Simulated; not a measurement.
## Run report: SnH5ClF2, molecular dynamics (part 2 of 3)

Continued. System: SnH5ClF2. Method: RKS revPBE-D4/def2-SVP. It belongs to a series of runs on one base structure; here: dynamics from the highest image of the converged band.

Geometry of the input (Å):
```
Sn -1.1041  -0.8092  -0.0637
Cl 1.5881  -0.9133  0.6702
H  -0.6400  -2.2849  -0.8261
H  -1.4088  -0.7353  1.6287
H  -2.4837  -0.1909  -0.9296
H  0.7155  1.4907  -0.3425
F  -0.2773  1.0975  -0.7377
H  1.8594  0.6264  0.4529
F  1.7509  1.7191  0.1477
```

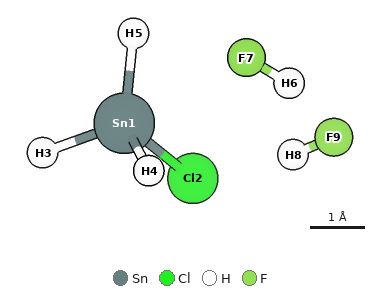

*The geometry at step 141 of the log (ball-and-stick view, seen at a tilt; atoms are numbered from 1 in the order of the input).*

The program's output, continued
```
md step    88: t =    44.00 fs  T =   364.6 K  F+E_penalty+E_count = -23858.74950340 eV  E_kin = 0.329923 eV  conserved = -23858.41958040 eV  (29 SCF iters, 3 dispersion substeps)
md step    89: t =    44.50 fs  T =   374.8 K  F+E_penalty+E_count = -23858.75881548 eV  E_kin = 0.339153 eV  conserved = -23858.41966273 eV  (28 SCF iters, 3 dispersion substeps)
md step    90: t =    45.00 fs  T =   383.6 K  F+E_penalty+E_count = -23858.76679725 eV  E_kin = 0.347098 eV  conserved = -23858.41969889 eV  (28 SCF iters, 3 dispersion substeps)
md step    91: t =    45.50 fs  T =   390.4 K  F+E_penalty+E_count = -23858.77287585 eV  E_kin = 0.353197 eV  conserved = -23858.41967910 eV  (27 SCF iters, 3 dispersion substeps)
md step    92: t =    46.00 fs  T =   395.3 K  F+E_penalty+E_count = -23858.77730608 eV  E_kin = 0.357679 eV  conserved = -23858.41962695 eV  (29 SCF iters, 3 dispersion substeps)
md step    93: t =    46.50 fs  T =   399.2 K  F+E_penalty+E_count = -23858.78082922 eV  E_kin = 0.361249 eV  conserved = -23858.41958047 eV  (28 SCF iters, 3 dispersion substeps)
md step    94: t =    47.00 fs  T =   402.9 K  F+E_penalty+E_count = -23858.78411230 eV  E_kin = 0.364546 eV  conserved = -23858.41956617 eV  (28 SCF iters, 3 dispersion substeps)
md step    95: t =    47.50 fs  T =   406.4 K  F+E_penalty+E_count = -23858.78734906 eV  E_kin = 0.367764 eV  conserved = -23858.41958503 eV  (29 SCF iters, 3 dispersion substeps)
md step    96: t =    48.00 fs  T =   409.6 K  F+E_penalty+E_count = -23858.79023461 eV  E_kin = 0.370617 eV  conserved = -23858.41961738 eV  (29 SCF iters, 3 dispersion substeps)
md step    97: t =    48.50 fs  T =   411.8 K  F+E_penalty+E_count = -23858.79224887 eV  E_kin = 0.372609 eV  conserved = -23858.41963947 eV  (28 SCF iters, 3 dispersion substeps)
md step    98: t =    49.00 fs  T =   412.7 K  F+E_penalty+E_count = -23858.79301498 eV  E_kin = 0.373378 eV  conserved = -23858.41963694 eV  (29 SCF iters, 3 dispersion substeps)
md step    99: t =    49.50 fs  T =   412.1 K  F+E_penalty+E_count = -23858.79252694 eV  E_kin = 0.372918 eV  conserved = -23858.41960906 eV  (29 SCF iters, 3 dispersion substeps)
md step   100: t =    50.00 fs  T =   410.7 K  F+E_penalty+E_count = -23858.79117500 eV  E_kin = 0.371610 eV  conserved = -23858.41956498 eV  (28 SCF iters, 3 dispersion substeps)
md step   101: t =    50.50 fs  T =   409.0 K  F+E_penalty+E_count = -23858.78961622 eV  E_kin = 0.370099 eV  conserved = -23858.41951762 eV  (29 SCF iters, 3 dispersion substeps)
md step   102: t =    51.00 fs  T =   407.9 K  F+E_penalty+E_count = -23858.78858218 eV  E_kin = 0.369104 eV  conserved = -23858.41947816 eV  (29 SCF iters, 3 dispersion substeps)
md step   103: t =    51.50 fs  T =   408.1 K  F+E_penalty+E_count = -23858.78870386 eV  E_kin = 0.369250 eV  conserved = -23858.41945382 eV  (28 SCF iters, 3 dispersion substeps)
md step   104: t =    52.00 fs  T =   410.0 K  F+E_penalty+E_count = -23858.79039436 eV  E_kin = 0.370947 eV  conserved = -23858.41944762 eV  (29 SCF iters, 3 dispersion substeps)
md step   105: t =    52.50 fs  T =   413.7 K  F+E_penalty+E_count = -23858.79379498 eV  E_kin = 0.374335 eV  conserved = -23858.41946012 eV  (29 SCF iters, 3 dispersion substeps)
md step   106: t =    53.00 fs  T =   419.2 K  F+E_penalty+E_count = -23858.79876046 eV  E_kin = 0.379269 eV  conserved = -23858.41949159 eV  (29 SCF iters, 3 dispersion substeps)
md step   107: t =    53.50 fs  T =   425.8 K  F+E_penalty+E_count = -23858.80485048 eV  E_kin = 0.385307 eV  conserved = -23858.41954344 eV  (28 SCF iters, 3 dispersion substeps)
md step   108: t =    54.00 fs  T =   432.9 K  F+E_penalty+E_count = -23858.81131468 eV  E_kin = 0.391700 eV  conserved = -23858.41961490 eV  (28 SCF iters, 3 dispersion substeps)
md step   109: t =    54.50 fs  T =   439.2 K  F+E_penalty+E_count = -23858.81712543 eV  E_kin = 0.397431 eV  conserved = -23858.41969439 eV  (27 SCF iters, 3 dispersion substeps)
md step   110: t =    55.00 fs  T =   443.7 K  F+E_penalty+E_count = -23858.82118218 eV  E_kin = 0.401431 eV  conserved = -23858.41975162 eV  (27 SCF iters, 3 dispersion substeps)
md step   111: t =    55.50 fs  T =   445.4 K  F+E_penalty+E_count = -23858.82278723 eV  E_kin = 0.403044 eV  conserved = -23858.41974322 eV  (27 SCF iters, 3 dispersion substeps)
md step   112: t =    56.00 fs  T =   445.0 K  F+E_penalty+E_count = -23858.82228022 eV  E_kin = 0.402639 eV  conserved = -23858.41964166 eV  (27 SCF iters, 3 dispersion substeps)
md step   113: t =    56.50 fs  T =   444.2 K  F+E_penalty+E_count = -23858.82139291 eV  E_kin = 0.401919 eV  conserved = -23858.41947347 eV  (26 SCF iters, 3 dispersion substeps)
md step   114: t =    57.00 fs  T =   445.9 K  F+E_penalty+E_count = -23858.82279168 eV  E_kin = 0.403466 eV  conserved = -23858.41932556 eV  (26 SCF iters, 3 dispersion substeps)
md step   115: t =    57.50 fs  T =   452.5 K  F+E_penalty+E_count = -23858.82875579 eV  E_kin = 0.409462 eV  conserved = -23858.41929397 eV  (28 SCF iters, 3 dispersion substeps)
md step   116: t =    58.00 fs  T =   464.6 K  F+E_penalty+E_count = -23858.83976437 eV  E_kin = 0.420357 eV  conserved = -23858.41940707 eV  (27 SCF iters, 3 dispersion substeps)
md step   117: t =    58.50 fs  T =   480.2 K  F+E_penalty+E_count = -23858.85408324 eV  E_kin = 0.434483 eV  conserved = -23858.41960027 eV  (28 SCF iters, 3 dispersion substeps)
md step   118: t =    59.00 fs  T =   496.2 K  F+E_penalty+E_count = -23858.86871278 eV  E_kin = 0.448944 eV  conserved = -23858.41976836 eV  (28 SCF iters, 3 dispersion substeps)
md step   119: t =    59.50 fs  T =   509.6 K  F+E_penalty+E_count = -23858.88096743 eV  E_kin = 0.461130 eV  conserved = -23858.41983745 eV  (28 SCF iters, 3 dispersion substeps)
md step   120: t =    60.00 fs  T =   519.3 K  F+E_penalty+E_count = -23858.88962807 eV  E_kin = 0.469831 eV  conserved = -23858.41979696 eV  (29 SCF iters, 3 dispersion substeps)
md step   121: t =    60.50 fs  T =   525.5 K  F+E_penalty+E_count = -23858.89516470 eV  E_kin = 0.475481 eV  conserved = -23858.41968354 eV  (29 SCF iters, 3 dispersion substeps)
md step   122: t =    61.00 fs  T =   530.1 K  F+E_penalty+E_count = -23858.89922849 eV  E_kin = 0.479681 eV  conserved = -23858.41954743 eV  (29 SCF iters, 3 dispersion substeps)
md step   123: t =    61.50 fs  T =   535.4 K  F+E_penalty+E_count = -23858.90388880 eV  E_kin = 0.484458 eV  conserved = -23858.41943037 eV  (29 SCF iters, 3 dispersion substeps)
md step   124: t =    62.00 fs  T =   543.3 K  F+E_penalty+E_count = -23858.91096753 eV  E_kin = 0.491609 eV  conserved = -23858.41935821 eV  (28 SCF iters, 3 dispersion substeps)
md step   125: t =    62.50 fs  T =   555.1 K  F+E_penalty+E_count = -23858.92160327 eV  E_kin = 0.502260 eV  conserved = -23858.41934365 eV  (27 SCF iters, 3 dispersion substeps)
md step   126: t =    63.00 fs  T =   571.0 K  F+E_penalty+E_count = -23858.93602779 eV  E_kin = 0.516637 eV  conserved = -23858.41939071 eV  (28 SCF iters, 3 dispersion substeps)
md step   127: t =    63.50 fs  T =   590.2 K  F+E_penalty+E_count = -23858.95349525 eV  E_kin = 0.533999 eV  conserved = -23858.41949643 eV  (27 SCF iters, 3 dispersion substeps)
md step   128: t =    64.00 fs  T =   610.8 K  F+E_penalty+E_count = -23858.97233642 eV  E_kin = 0.552687 eV  conserved = -23858.41964948 eV  (27 SCF iters, 3 dispersion substeps)
md step   129: t =    64.50 fs  T =   630.3 K  F+E_penalty+E_count = -23858.99017023 eV  E_kin = 0.570348 eV  conserved = -23858.41982272 eV  (26 SCF iters, 3 dispersion substeps)
md step   130: t =    65.00 fs  T =   645.9 K  F+E_penalty+E_count = -23859.00437088 eV  E_kin = 0.584405 eV  conserved = -23858.41996627 eV  (25 SCF iters, 3 dispersion substeps)
md step   131: t =    65.50 fs  T =   655.2 K  F+E_penalty+E_count = -23859.01287056 eV  E_kin = 0.592858 eV  conserved = -23858.42001254 eV  (27 SCF iters, 3 dispersion substeps)
md step   132: t =    66.00 fs  T =   657.9 K  F+E_penalty+E_count = -23859.01518831 eV  E_kin = 0.595283 eV  conserved = -23858.41990578 eV  (26 SCF iters, 3 dispersion substeps)
md step   133: t =    66.50 fs  T =   656.0 K  F+E_penalty+E_count = -23859.01320511 eV  E_kin = 0.593549 eV  conserved = -23858.41965613 eV  (26 SCF iters, 3 dispersion substeps)
md step   134: t =    67.00 fs  T =   653.8 K  F+E_penalty+E_count = -23859.01090568 eV  E_kin = 0.591532 eV  conserved = -23858.41937394 eV  (26 SCF iters, 3 dispersion substeps)
md step   135: t =    67.50 fs  T =   655.8 K  F+E_penalty+E_count = -23859.01264766 eV  E_kin = 0.593422 eV  conserved = -23858.41922586 eV  (27 SCF iters, 3 dispersion substeps)
md step   136: t =    68.00 fs  T =   664.6 K  F+E_penalty+E_count = -23859.02067838 eV  E_kin = 0.601366 eV  conserved = -23858.41931254 eV  (26 SCF iters, 3 dispersion substeps)
md step   137: t =    68.50 fs  T =   678.7 K  F+E_penalty+E_count = -23859.03366268 eV  E_kin = 0.614081 eV  conserved = -23858.41958165 eV  (27 SCF iters, 3 dispersion substeps)
md step   138: t =    69.00 fs  T =   693.6 K  F+E_penalty+E_count = -23859.04745659 eV  E_kin = 0.627586 eV  conserved = -23858.41987065 eV  (27 SCF iters, 3 dispersion substeps)
md step   139: t =    69.50 fs  T =   704.5 K  F+E_penalty+E_count = -23859.05751296 eV  E_kin = 0.637479 eV  conserved = -23858.42003420 eV  (26 SCF iters, 3 dispersion substeps)
md step   140: t =    70.00 fs  T =   708.5 K  F+E_penalty+E_count = -23859.06111065 eV  E_kin = 0.641086 eV  conserved = -23858.42002466 eV  (27 SCF iters, 3 dispersion substeps)
md step   141: t =    70.50 fs  T =   705.4 K  F+E_penalty+E_count = -23859.05817641 eV  E_kin = 0.638294 eV  conserved = -23858.41988238 eV  (26 SCF iters, 3 dispersion substeps)
md step   142: t =    71.00 fs  T =   697.5 K  F+E_penalty+E_count = -23859.05075899 eV  E_kin = 0.631076 eV  conserved = -23858.41968270 eV  (28 SCF iters, 3 dispersion substeps)
md step   143: t =    71.50 fs  T =   687.9 K  F+E_penalty+E_count = -23859.04190672 eV  E_kin = 0.622414 eV  conserved = -23858.41949280 eV  (27 SCF iters, 3 dispersion substeps)
md step   144: t =    72.00 fs  T =   680.0 K  F+E_penalty+E_count = -23859.03460354 eV  E_kin = 0.615247 eV  conserved = -23858.41935639 eV  (27 SCF iters, 3 dispersion substeps)
md step   145: t =    72.50 fs  T =   676.1 K  F+E_penalty+E_count = -23859.03103468 eV  E_kin = 0.611738 eV  conserved = -23858.41929706 eV  (28 SCF iters, 3 dispersion substeps)
md step   146: t =    73.00 fs  T =   677.3 K  F+E_penalty+E_count = -23859.03217646 eV  E_kin = 0.612852 eV  conserved = -23858.41932445 eV  (27 SCF iters, 3 dispersion substeps)
md step   147: t =    73.50 fs  T =   683.2 K  F+E_penalty+E_count = -23859.03762507 eV  E_kin = 0.618187 eV  conserved = -23858.41943785 eV  (27 SCF iters, 3 dispersion substeps)
md step   148: t =    74.00 fs  T =   691.8 K  F+E_penalty+E_count = -23859.04561851 eV  E_kin = 0.625995 eV  conserved = -23858.41962369 eV  (27 SCF iters, 3 dispersion substeps)
md step   149: t =    74.50 fs  T =   700.1 K  F+E_penalty+E_count = -23859.05329653 eV  E_kin = 0.633451 eV  conserved = -23858.41984567 eV  (26 SCF iters, 3 dispersion substeps)
md step   150: t =    75.00 fs  T =   704.3 K  F+E_penalty+E_count = -23859.05732622 eV  E_kin = 0.637290 eV  conserved = -23858.42003649 eV  (26 SCF iters, 3 dispersion substeps)
md step   151: t =    75.50 fs  T =   701.7 K  F+E_penalty+E_count = -23859.05499151 eV  E_kin = 0.634888 eV  conserved = -23858.42010375 eV  (26 SCF iters, 3 dispersion substeps)
md step   152: t =    76.00 fs  T =   691.4 K  F+E_penalty+E_count = -23859.04560176 eV  E_kin = 0.625632 eV  conserved = -23858.41996998 eV  (26 SCF iters, 3 dispersion substeps)
md step   153: t =    76.50 fs  T =   676.3 K  F+E_penalty+E_count = -23859.03157462 eV  E_kin = 0.611929 eV  conserved = -23858.41964520 eV  (27 SCF iters, 3 dispersion substeps)
md step   154: t =    77.00 fs  T =   661.9 K  F+E_penalty+E_count = -23859.01813358 eV  E_kin = 0.598857 eV  conserved = -23858.41927694 eV  (26 SCF iters, 3 dispersion substeps)
md step   155: t =    77.50 fs  T =   654.2 K  F+E_penalty+E_count = -23859.01099188 eV  E_kin = 0.591903 eV  conserved = -23858.41908892 eV  (27 SCF iters, 3 dispersion substeps)
md step   156: t =    78.00 fs  T =   656.3 K  F+E_penalty+E_count = -23859.01302038 eV  E_kin = 0.593809 eV  conserved = -23858.41921137 eV  (27 SCF iters, 3 dispersion substeps)
md step   157: t =    78.50 fs  T =   666.2 K  F+E_penalty+E_count = -23859.02235262 eV  E_kin = 0.602790 eV  conserved = -23858.41956274 eV  (26 SCF iters, 3 dispersion substeps)
md step   158: t =    79.00 fs  T =   678.2 K  F+E_penalty+E_count = -23859.03357761 eV  E_kin = 0.613655 eV  conserved = -23858.41992236 eV  (27 SCF iters, 3 dispersion substeps)
md step   159: t =    79.50 fs  T =   686.2 K  F+E_penalty+E_count = -23859.04100736 eV  E_kin = 0.620900 eV  conserved = -23858.42010774 eV  (27 SCF iters, 3 dispersion substeps)
md step   160: t =    80.00 fs  T =   686.8 K  F+E_penalty+E_count = -23859.04148937 eV  E_kin = 0.621416 eV  conserved = -23858.42007321 eV  (27 SCF iters, 3 dispersion substeps)
md step   161: t =    80.50 fs  T =   680.1 K  F+E_penalty+E_count = -23859.03523969 eV  E_kin = 0.615356 eV  conserved = -23858.41988348 eV  (27 SCF iters, 3 dispersion substeps)
md step   162: t =    81.00 fs  T =   669.0 K  F+E_penalty+E_count = -23859.02497186 eV  E_kin = 0.605334 eV  conserved = -23858.41963792 eV  (27 SCF iters, 3 dispersion substeps)
md step   163: t =    81.50 fs  T =   657.6 K  F+E_penalty+E_count = -23859.01439404 eV  E_kin = 0.594975 eV  conserved = -23858.41941924 eV  (27 SCF iters, 3 dispersion substeps)
md step   164: t =    82.00 fs  T =   649.4 K  F+E_penalty+E_count = -23859.00688297 eV  E_kin = 0.587604 eV  conserved = -23858.41927929 eV  (28 SCF iters, 3 dispersion substeps)
md step   165: t =    82.50 fs  T =   646.9 K  F+E_penalty+E_count = -23859.00461281 eV  E_kin = 0.585369 eV  conserved = -23858.41924393 eV  (27 SCF iters, 3 dispersion substeps)
md step   166: t =    83.00 fs  T =   650.7 K  F+E_penalty+E_count = -23859.00810206 eV  E_kin = 0.588781 eV  conserved = -23858.41932134 eV  (27 SCF iters, 3 dispersion substeps)
md step   167: t =    83.50 fs  T =   659.3 K  F+E_penalty+E_count = -23859.01607886 eV  E_kin = 0.596576 eV  conserved = -23858.41950321 eV  (26 SCF iters, 3 dispersion substeps)
md step   168: t =    84.00 fs  T =   669.6 K  F+E_penalty+E_count = -23859.02565367 eV  E_kin = 0.605898 eV  conserved = -23858.41975609 eV  (26 SCF iters, 3 dispersion substeps)
md step   169: t =    84.50 fs  T =   677.4 K  F+E_penalty+E_count = -23859.03291067 eV  E_kin = 0.612901 eV  conserved = -23858.42000991 eV  (26 SCF iters, 3 dispersion substeps)
md step   170: t =    85.00 fs  T =   678.5 K  F+E_penalty+E_count = -23859.03406340 eV  E_kin = 0.613905 eV  conserved = -23858.42015795 eV  (27 SCF iters, 3 dispersion substeps)
md step   171: t =    85.50 fs  T =   670.9 K  F+E_penalty+E_count = -23859.02712104 eV  E_kin = 0.607030 eV  conserved = -23858.42009094 eV  (27 SCF iters, 3 dispersion substeps)
md step   172: t =    86.00 fs  T =   656.1 K  F+E_penalty+E_count = -23859.01347610 eV  E_kin = 0.593697 eV  conserved = -23858.41977888 eV  (27 SCF iters, 3 dispersion substeps)
md step   173: t =    86.50 fs  T =   639.7 K  F+E_penalty+E_count = -23858.99818875 eV  E_kin = 0.578837 eV  conserved = -23858.41935175 eV  (27 SCF iters, 3 dispersion substeps)
md step   174: t =    87.00 fs  T =   628.7 K  F+E_penalty+E_count = -23858.98789028 eV  E_kin = 0.568824 eV  conserved = -23858.41906622 eV  (26 SCF iters, 3 dispersion substeps)
md step   175: t =    87.50 fs  T =   627.5 K  F+E_penalty+E_count = -23858.98692742 eV  E_kin = 0.567808 eV  conserved = -23858.41911962 eV  (27 SCF iters, 3 dispersion substeps)
md step   176: t =    88.00 fs  T =   635.5 K  F+E_penalty+E_count = -23858.99448070 eV  E_kin = 0.575009 eV  conserved = -23858.41947126 eV  (27 SCF iters, 3 dispersion substeps)
md step   177: t =    88.50 fs  T =   646.8 K  F+E_penalty+E_count = -23859.00515681 eV  E_kin = 0.585274 eV  conserved = -23858.41988247 eV  (27 SCF iters, 3 dispersion substeps)
md step   178: t =    89.00 fs  T =   654.7 K  F+E_penalty+E_count = -23859.01250068 eV  E_kin = 0.592377 eV  conserved = -23858.42012390 eV  (26 SCF iters, 3 dispersion substeps)
md step   179: t =    89.50 fs  T =   654.7 K  F+E_penalty+E_count = -23859.01249303 eV  E_kin = 0.592374 eV  conserved = -23858.42011909 eV  (26 SCF iters, 3 dispersion substeps)
md step   180: t =    90.00 fs  T =   646.5 K  F+E_penalty+E_count = -23859.00486821 eV  E_kin = 0.584939 eV  conserved = -23858.41992971 eV  (27 SCF iters, 3 dispersion substeps)
md step   181: t =    90.50 fs  T =   632.9 K  F+E_penalty+E_count = -23858.99231829 eV  E_kin = 0.572651 eV  conserved = -23858.41966739 eV  (27 SCF iters, 3 dispersion substeps)
md step   182: t =    91.00 fs  T =   618.2 K  F+E_penalty+E_count = -23858.97882139 eV  E_kin = 0.559393 eV  conserved = -23858.41942794 eV  (28 SCF iters, 3 dispersion substeps)
md step   183: t =    91.50 fs  T =   606.6 K  F+E_penalty+E_count = -23858.96811388 eV  E_kin = 0.548843 eV  conserved = -23858.41927127 eV  (28 SCF iters, 3 dispersion substeps)
md step   184: t =    92.00 fs  T =   600.6 K  F+E_penalty+E_count = -23858.96268096 eV  E_kin = 0.543454 eV  conserved = -23858.41922724 eV  (27 SCF iters, 3 dispersion substeps)
md step   185: t =    92.50 fs  T =   601.1 K  F+E_penalty+E_count = -23858.96323351 eV  E_kin = 0.543929 eV  conserved = -23858.41930437 eV  (26 SCF iters, 3 dispersion substeps)
md step   186: t =    93.00 fs  T =   606.8 K  F+E_penalty+E_count = -23858.96855942 eV  E_kin = 0.549068 eV  conserved = -23858.41949163 eV  (27 SCF iters, 3 dispersion substeps)
md step   187: t =    93.50 fs  T =   614.5 K  F+E_penalty+E_count = -23858.97573100 eV  E_kin = 0.555981 eV  conserved = -23858.41975030 eV  (27 SCF iters, 3 dispersion substeps)
md step   188: t =    94.00 fs  T =   619.8 K  F+E_penalty+E_count = -23858.98077841 eV  E_kin = 0.560775 eV  conserved = -23858.42000301 eV  (27 SCF iters, 3 dispersion substeps)
md step   189: t =    94.50 fs  T =   618.7 K  F+E_penalty+E_count = -23858.97995660 eV  E_kin = 0.559819 eV  conserved = -23858.42013727 eV  (26 SCF iters, 3 dispersion substeps)
md step   190: t =    95.00 fs  T =   609.4 K  F+E_penalty+E_count = -23858.97148721 eV  E_kin = 0.551439 eV  conserved = -23858.42004787 eV  (26 SCF iters, 3 dispersion substeps)
md step   191: t =    95.50 fs  T =   593.9 K  F+E_penalty+E_count = -23858.95707519 eV  E_kin = 0.537352 eV  conserved = -23858.41972270 eV  (27 SCF iters, 3 dispersion substeps)
md step   192: t =    96.00 fs  T =   577.6 K  F+E_penalty+E_count = -23858.94192989 eV  E_kin = 0.522618 eV  conserved = -23858.41931238 eV  (26 SCF iters, 3 dispersion substeps)
md step   193: t =    96.50 fs  T =   567.3 K  F+E_penalty+E_count = -23858.93238685 eV  E_kin = 0.513314 eV  conserved = -23858.41907245 eV  (27 SCF iters, 3 dispersion substeps)
md step   194: t =    97.00 fs  T =   566.9 K  F+E_penalty+E_count = -23858.93209558 eV  E_kin = 0.512928 eV  conserved = -23858.41916804 eV  (26 SCF iters, 3 dispersion substeps)
```

Run time: the revPBE-D4/def2-SVP dynamics run behind this (9 atoms in its input) took 5.3 min on 2 threads of Arm Neoverse V1, with a peak memory of 0.14 GiB. The command was `dft run input.yaml --threads 2 --pin off --max-ram 3072MiB --backend cpu --events-out ev --progress --plain --runs-dir out`. The host was shared, so the time is rough. The program was a development build.
